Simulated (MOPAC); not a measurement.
# GaPH3F3: frequency calculation (part 1 of 2)

- system: GaPH3F3, SMILES [F][Ga-]([F])([F])[PH3+]
- method: AM1, closed shell (MOPAC 23.2.5)

The geometry was optimised with AM1.

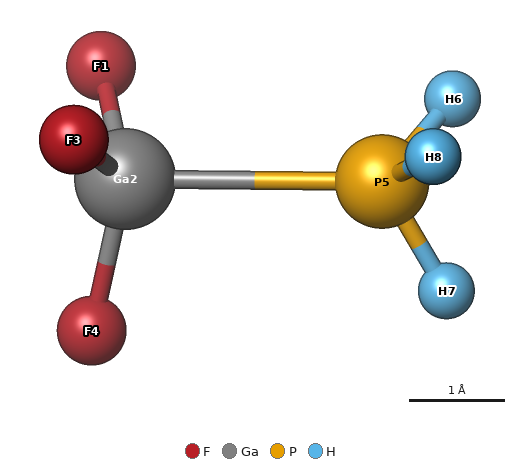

Fig. 1: The structure (ball-and-stick view, seen on its broad side; atoms are numbered from 1 in the order of the input). Sticks mark near contacts. Bond lengths as drawn: F–Ga 1.70 Å, Ga–P 2.72 Å and H–P 1.36 Å.

### Key numbers

- outcome: converged
- heat of formation: −116.83 kcal/mol
- basis functions: 23
- zero-point energy: 0.031414 hartree
- wavenumbers, lowest and highest: 38 and 2450 cm⁻¹
- hardware: 1 thread of Arm Neoverse N1, 16 GiB of memory available, shared host
- peak memory: 0.091 GiB

### Notes

MOPAC's energies along a path are heats of formation.

### Input (f3gah3p.mop)
```
AM1 THERMO FORCE AUX(PRECISION=9) THREADS=1
F3GaH3P
[F][Ga-]([F])([F])[PH3+]
F     -0.054484 +1    -2.101326 +1     1.231776 +1
Ga     0.755084 +1    -1.196191 +1     0.035184 +1
F      2.316434 +1    -0.663273 +1     0.464939 +1
F      0.609481 +1    -1.802200 +1    -1.551642 +1
P     -0.676068 +1     1.113744 +1    -0.057764 +1
H     -1.732474 +1     1.263823 +1     0.792910 +1
H     -1.295040 +1     1.454922 +1    -1.225086 +1
H     -0.034353 +1     2.291675 +1     0.192934 +1
```

Launched with:
```bash
mopac f3gah3p.mop
```

### Output
```
MOPAC v23.2.5
AM1 CALCULATION RESULTS

 *  AM1        - The AM1 Hamiltonian to be used
 *  FORCE      - FORCE CALCULATION SPECIFIED
 *  THREADS=1  - MULTI-THREADING NOT USED
 *  AUX        - OUTPUT AUXILIARY INFORMATION
 *  THERMO     - THERMODYNAMIC QUANTITIES TO BE CALCULATED
AM1 THERMO FORCE AUX(PRECISION=9) THREADS=1
 F3GaH3P
 [F][Ga-]([F])([F])[PH3+]
   ATOM   CHEMICAL          X               Y               Z
  NUMBER   SYMBOL      (ANGSTROMS)     (ANGSTROMS)     (ANGSTROMS)

     1       F         -0.05448400  *  -2.10132600  *   1.23177600  *
     2      Ga          0.75508400  *  -1.19619100  *   0.03518400  *
     3       F          2.31643400  *  -0.66327300  *   0.46493900  *
     4       F          0.60948100  *  -1.80220000  *  -1.55164200  *
     5       P         -0.67606800  *   1.11374400  *  -0.05776400  *
     6       H         -1.73247400  *   1.26382300  *   0.79291000  *
     7       H         -1.29504000  *   1.45492200  *  -1.22508600  *
     8       H         -0.03435300  *   2.29167500  *   0.19293400  *

          CARTESIAN COORDINATES

    NO.       ATOM           X           Y           Z

     1         F         -0.0545     -2.1013      1.2318
     2        Ga          0.7551     -1.1962      0.0352
     3         F          2.3164     -0.6633      0.4649
     4         F          0.6095     -1.8022     -1.5516
     5         P         -0.6761      1.1137     -0.0578
     6         H         -1.7325      1.2638      0.7929
     7         H         -1.2950      1.4549     -1.2251
     8         H         -0.0344      2.2917      0.1929

           Empirical Formula: H3 F3 Ga P  =     8 atoms

      MOLECULAR POINT GROUP   :   C3v

      RHF CALCULATION, NO. OF DOUBLY OCCUPIED LEVELS = 16

          HEAT OF FORMATION =    -116.828313 KCALS/MOLE

          CARTESIAN COORDINATE DERIVATIVES

   NUMBER  ATOM         X            Y            Z

     1       F      0.001544    -0.001170    -0.002124
     2      Ga     -0.000014     0.000769    -0.000240
     3       F     -0.001112    -0.001345    -0.001569
     4       F      0.000543     0.001707     0.003446
     5       P      0.000439    -0.002022     0.001875
     6       H     -0.000212     0.002508     0.000539
     7       H     -0.000920    -0.002750    -0.003273
     8       H     -0.000268     0.002302     0.001346

 DIPOLE           X         Y         Z       TOTAL
 POINT-CHG.     1.042    -1.639    -4.203     4.630
 HYBRID         0.426    -0.669    -1.719     1.893
 SUM            1.468    -2.308    -5.922     6.523

          GRADIENT NORM =   0.00838

          MOLECULAR WEIGHT =  160.73

          ROTATIONAL CONSTANTS IN CM(-1)

          A =    0.10432139   B =    0.05270551   C =    0.05270466

           PRINCIPAL MOMENTS OF INERTIA IN UNITS OF 10**(-40)*GRAM-CM**2

          A =      268.3318   B =      531.1163   C =      531.1247

          ORIENTATION OF MOLECULE IN FORCE CALCULATION

    NO.       ATOM         X         Y         Z

     1          F      -1.8064    0.1597    0.4097
     2         Ga      -0.1016    0.1597    0.4097
     3          F       0.6211    1.7038    0.4097
     4          F       0.6213   -0.9767    1.4550
     5          P       0.5104   -0.8026   -2.0585
     6          H      -0.5086   -1.1052   -2.9141
     7          H       1.2170   -1.9663   -2.1518
     8          H       1.2646   -0.0303   -2.8934

    FIRST DERIVATIVES WILL BE USED IN THE CALCULATION OF SECOND DERIVATIVES

          ESTIMATED TIME TO COMPLETE CALCULATION =        0.38 SECONDS

    FOR POINT-GROUP C3v  THERE ARE   6 UNIQUE SYMMETRY FUNCTIONS.

 STEP:   1 TIME =     0.01 SECS, INTEGRAL =      0.01 TIME LEFT: 172799.98
 STEP:   2 TIME =     0.00 SECS, INTEGRAL =      0.01 TIME LEFT: 172799.98
 STEP:   3 TIME =     0.01 SECS, INTEGRAL =      0.02 TIME LEFT: 172799.98
 STEP:   4 TIME =     0.01 SECS, INTEGRAL =      0.02 TIME LEFT: 172799.97
 STEP:   5 TIME =     0.01 SECS, INTEGRAL =      0.03 TIME LEFT: 172799.96
 STEP:   6 TIME =     0.00 SECS, INTEGRAL =      0.03 TIME LEFT: 172799.96
 STEP:   7                       INTEGRAL =      0.03 TIME LEFT: 172799.96
 STEP:   8                       INTEGRAL =      0.03 TIME LEFT: 172799.96
 STEP:   9                       INTEGRAL =      0.03 TIME LEFT: 172799.96
 STEP:  10                       INTEGRAL =      0.03 TIME LEFT: 172799.96
 STEP:  11                       INTEGRAL =      0.03 TIME LEFT: 172799.96
 STEP:  12                       INTEGRAL =      0.03 TIME LEFT: 172799.96
 STEP:  13 TIME =     0.01 SECS, INTEGRAL =      0.04 TIME LEFT: 172799.95
 STEP:  14 TIME =     0.01 SECS, INTEGRAL =      0.05 TIME LEFT: 172799.95
 STEP:  15 TIME =     0.01 SECS, INTEGRAL =      0.05 TIME LEFT: 172799.94
 STEP:  16 TIME =     0.01 SECS, INTEGRAL =      0.06 TIME LEFT: 172799.93
 STEP:  17 TIME =     0.00 SECS, INTEGRAL =      0.06 TIME LEFT: 172799.93
 STEP:  18 TIME =     0.01 SECS, INTEGRAL =      0.07 TIME LEFT: 172799.92
 STEP:  19                       INTEGRAL =      0.07 TIME LEFT: 172799.92
 STEP:  20                       INTEGRAL =      0.07 TIME LEFT: 172799.92
 STEP:  21                       INTEGRAL =      0.07 TIME LEFT: 172799.92
 STEP:  22                       INTEGRAL =      0.07 TIME LEFT: 172799.92
 STEP:  23                       INTEGRAL =      0.07 TIME LEFT: 172799.92
 STEP:  24                       INTEGRAL =      0.07 TIME LEFT: 172799.92

(To convert to Hartree/Bohr^2, multiply by (10^(-21) x N x a0^2)/(4.184 x 627.51) =  0.0642)

           FORCE MATRIX IN MILLIDYNES/ANGSTROM

                  F  1      Ga  2       F  3       F  4       P  5       H  6
 ------------------------------------------------------------------------------
     F    1   3.535095
    Ga    2   3.021085   6.384310
     F    3   0.247387   3.021326   3.535095
     F    4   0.247189   3.020950   0.247387   3.535095
     P    5   0.439551   0.337283   0.439505   0.439380   7.946956
     H    6   0.019327   0.057995   0.012724   0.012645   3.424459   3.479713
     H    7   0.012632   0.057689   0.012548   0.019373   3.425069   0.283003
     H    8   0.012548   0.057708   0.019373   0.012632   3.424388   0.283008

                  H  7       H  8
 ------------------------------
     H    7   3.479713
     H    8   0.283003   3.479713

          HEAT OF FORMATION =    -116.828313 KCALS/MOLE

          ZERO POINT ENERGY      19.712 KCAL/MOL

           NORMAL COORDINATE ANALYSIS (Total motion = 1 Angstrom)

   Root No.       1         2         3         4         5         6         7         8

                 1 A2      1 E       1 E       1 A1      2 E       2 E       3 E       3 E

                  38.3     115.8     115.8     172.7     174.5     174.5     251.6     251.6

           1    0.0000    0.0190   -0.0667   -0.0301    0.0150    0.0127    0.0128    0.0080
           2   -0.0114    0.2860    0.0439   -0.0573   -0.0341   -0.0189   -0.0169    0.0004
           3    0.0045   -0.0822   -0.1198   -0.1469   -0.0729   -0.0657   -0.0282   -0.0220
           4   -0.0000    0.0214   -0.0750   -0.0362    0.0211    0.0180    0.0141    0.0088
           5   -0.0000   -0.0700   -0.0268    0.0570    0.0191   -0.0185    0.0097   -0.0125
           6   -0.0000    0.0326   -0.0082    0.1461   -0.0022    0.0117   -0.0003    0.0071
           7   -0.0104   -0.2300    0.1361    0.0646   -0.0272    0.0022   -0.0095   -0.0047
           8    0.0048    0.0544   -0.1188    0.0030    0.0333   -0.0082    0.0192   -0.0054
           9   -0.0045   -0.0159    0.1444   -0.1469    0.0919   -0.0353    0.0301   -0.0194
          10    0.0104    0.1236    0.2369    0.0647   -0.0020   -0.0270   -0.0082   -0.0065
          11    0.0066   -0.0546    0.1841   -0.1016   -0.0119    0.0396   -0.0059    0.0094
          12   -0.0000   -0.0350    0.0088   -0.1061   -0.0175    0.0931   -0.0018    0.0390
          13    0.0000    0.0063   -0.0220    0.0188   -0.0262   -0.0223   -0.0410   -0.0255
          14    0.0000   -0.0205   -0.0078   -0.0295   -0.0238    0.0230   -0.0283    0.0364
          15    0.0000    0.0096   -0.0024   -0.0756    0.0028   -0.0145    0.0009   -0.0205
          16   -0.0000   -0.0145    0.0507    0.0271   -0.1694   -0.1439    0.1887    0.1182
          17    0.2991    0.0396   -0.0226   -0.0317   -0.0527    0.1728   -0.0163   -0.1848
          18   -0.1166    0.0111   -0.0840   -0.0813    0.1855    0.0727   -0.2797   -0.1069
          19   -0.2709    0.0140    0.0262    0.0172   -0.1432   -0.0548    0.1358   -0.0030
          20   -0.1723   -0.0066    0.0206   -0.0270   -0.1025    0.0254    0.0857    0.0177
          21    0.0000   -0.1003    0.0251   -0.0856    0.0545   -0.2890   -0.0167    0.3800
          22    0.2709   -0.0258    0.0149    0.0172   -0.0766   -0.1319    0.0546    0.1225
          23   -0.1268    0.0525    0.0349   -0.0380   -0.1966    0.1428    0.1936   -0.1695
          24    0.1166    0.0494    0.0688   -0.0813   -0.1994    0.0014    0.2879   -0.0829

   Root No.       9        10        11        12        13        14        15        16

                 2 A1      3 A1      4 E       4 E       4 A1      5 E       5 E       6 E

                 276.1     606.3     627.3     627.3     970.5    1019.7    1019.7    2448.3

           1   -0.0146    0.2701    0.3308    0.2275    0.0005    0.0004    0.0001   -0.0000
           2   -0.0288   -0.0048    0.0012   -0.0102    0.0004    0.0000   -0.0000   -0.0000
           3   -0.0738   -0.0123   -0.0135   -0.0050    0.0007    0.0000   -0.0000   -0.0001
           4    0.0050   -0.0092   -0.1209   -0.0831   -0.0002   -0.0003   -0.0001   -0.0000
           5   -0.0079    0.0145    0.0744   -0.1156    0.0003    0.0000   -0.0003    0.0000
           6   -0.0203    0.0371   -0.0590    0.0244    0.0008   -0.0001    0.0001   -0.0000
           7    0.0322   -0.1102   -0.0268    0.1569   -0.0004    0.0000    0.0002   -0.0000
           8    0.0010   -0.2466   -0.0363    0.3494   -0.0004    0.0001    0.0003    0.0000
           9   -0.0738   -0.0123   -0.0052    0.0127    0.0008   -0.0001   -0.0000    0.0001
          10    0.0322   -0.1102    0.1511   -0.0714   -0.0006    0.0001   -0.0002   -0.0000
          11   -0.0507    0.1732   -0.2451    0.0960    0.0007   -0.0002    0.0002    0.0000
          12   -0.0537   -0.1760    0.2408   -0.0998    0.0003    0.0002   -0.0001   -0.0000
          13   -0.0378   -0.0090   -0.0051   -0.0035    0.0068   -0.0143   -0.0026   -0.0045
          14    0.0594    0.0142    0.0032   -0.0049   -0.0107    0.0013   -0.0139   -0.0201
          15    0.1525    0.0364   -0.0025    0.0010   -0.0275   -0.0041    0.0048    0.0067
          16   -0.0528   -0.0032   -0.0183   -0.0126   -0.2221   -0.1467   -0.0273    0.0830
          17    0.0661    0.0130    0.0216   -0.0186    0.0847   -0.0164    0.3969    0.0207
          18    0.1694    0.0334    0.0053    0.0167    0.2171    0.1726   -0.1238    0.0704
          19   -0.0374   -0.0104   -0.0145   -0.0207    0.0174    0.2638    0.2404   -0.2062
          20    0.0589    0.0164   -0.0004   -0.0169   -0.0276    0.1842    0.1337    0.3163
          21    0.1760    0.0303   -0.0242    0.0100    0.3202   -0.1405    0.1635    0.0240
          22   -0.0374   -0.0104   -0.0254   -0.0068    0.0176    0.3331   -0.1290    0.2635
          23    0.0758    0.0085    0.0146   -0.0202    0.2370   -0.2108   -0.0945    0.2813
          24    0.1694    0.0334   -0.0096   -0.0150    0.2171    0.0963   -0.1888   -0.3007

   Root No.      17        18

                 6 E       5 A1

                2448.3    2450.4

           1    0.0000   -0.0001
           2    0.0000   -0.0002
           3   -0.0001    0.0002
           4    0.0000    0.0000
           5    0.0000   -0.0000
           6   -0.0000   -0.0001
           7    0.0000   -0.0002
           8    0.0000    0.0002
           9   -0.0000    0.0000
          10   -0.0000    0.0002
          11    0.0000    0.0001
          12    0.0001    0.0002
          13   -0.0202    0.0034
          14    0.0025   -0.0054
          15   -0.0060   -0.0137
          16    0.3668    0.2472
          17    0.1188    0.0781
          18    0.3012    0.2008
          19    0.1772   -0.1756
          20   -0.2873    0.2764
          21   -0.0214    0.0187
          22    0.0758   -0.1759
          23    0.0894   -0.1907
          24   -0.0953    0.2007

           MASS-WEIGHTED COORDINATE ANALYSIS (NORMAL COORDINATES)

   Root No.       1         2         3         4         5         6         7         8

                 1 A2      1 E       1 E       1 A1      2 E       2 E       3 E       3 E

                  38.3     115.8     115.8     172.7     174.5     174.5     251.6     251.6

           1    0.0000    0.0409   -0.1540   -0.0700    0.0837    0.0713    0.0862    0.0553
           2   -0.0881    0.6580    0.0892   -0.1331   -0.1904   -0.1058   -0.1142    0.0021
           3    0.0343   -0.1934   -0.2716   -0.3415   -0.4069   -0.3678   -0.1901   -0.1528
           4   -0.0000    0.0883   -0.3316   -0.1614    0.2261    0.1927    0.1820    0.1170
           5   -0.0000   -0.3097   -0.1122    0.2537    0.2032   -0.2000    0.1271   -0.1642
           6   -0.0000    0.1426   -0.0385    0.6508   -0.0232    0.1258   -0.0044    0.0930
           7   -0.0798   -0.5222    0.3219    0.1502   -0.1515    0.0130   -0.0639   -0.0325
           8    0.0373    0.1198   -0.2749    0.0070    0.1853   -0.0467    0.1304   -0.0366
           9   -0.0343   -0.0306    0.3322   -0.3415    0.5108   -0.1998    0.2047   -0.1326
          10    0.0798    0.2932    0.5388    0.1503   -0.0116   -0.1514   -0.0554   -0.0452
          11    0.0507   -0.1177    0.4248   -0.2363   -0.0657    0.2229   -0.0404    0.0644
          12   -0.0000   -0.0799    0.0215   -0.2467   -0.0959    0.5236   -0.0135    0.2682
          13    0.0000    0.0172   -0.0648    0.0557   -0.1868   -0.1597   -0.3533   -0.2266
          14    0.0000   -0.0606   -0.0218   -0.0875   -0.1684    0.1652   -0.2463    0.3188
          15    0.0000    0.0279   -0.0076   -0.2245    0.0193   -0.1040    0.0084   -0.1805
          16   -0.0000   -0.0072    0.0269    0.0145   -0.2178   -0.1856    0.2931    0.1892
          17    0.5307    0.0207   -0.0123   -0.0170   -0.0669    0.2238   -0.0237   -0.2931
          18   -0.2069    0.0051   -0.0445   -0.0435    0.2382    0.0934   -0.4351   -0.1721
          19   -0.4806    0.0077    0.0137    0.0092   -0.1838   -0.0704    0.2118   -0.0036
          20   -0.3057   -0.0033    0.0110   -0.0145   -0.1314    0.0333    0.1334    0.0288
          21    0.0000   -0.0528    0.0142   -0.0458    0.0688   -0.3742   -0.0296    0.6023
          22    0.4806   -0.0135    0.0081    0.0092   -0.0987   -0.1704    0.0840    0.1947
          23   -0.2250    0.0281    0.0179   -0.0203   -0.2515    0.1856    0.3034   -0.2670
          24    0.2069    0.0268    0.0359   -0.0435   -0.2557    0.0026    0.4497   -0.1287

   Root No.       9        10        11        12        13        14        15        16

                 2 A1      3 A1      4 E       4 E       4 A1      5 E       5 E       6 E

                 276.1     606.3     627.3     627.3     970.5    1019.7    1019.7    2448.3
```

The MOPAC run behind this (8 atoms in its input) needed 0.14 s on one thread of Arm Neoverse N1. The machine was shared, so the time is rough.
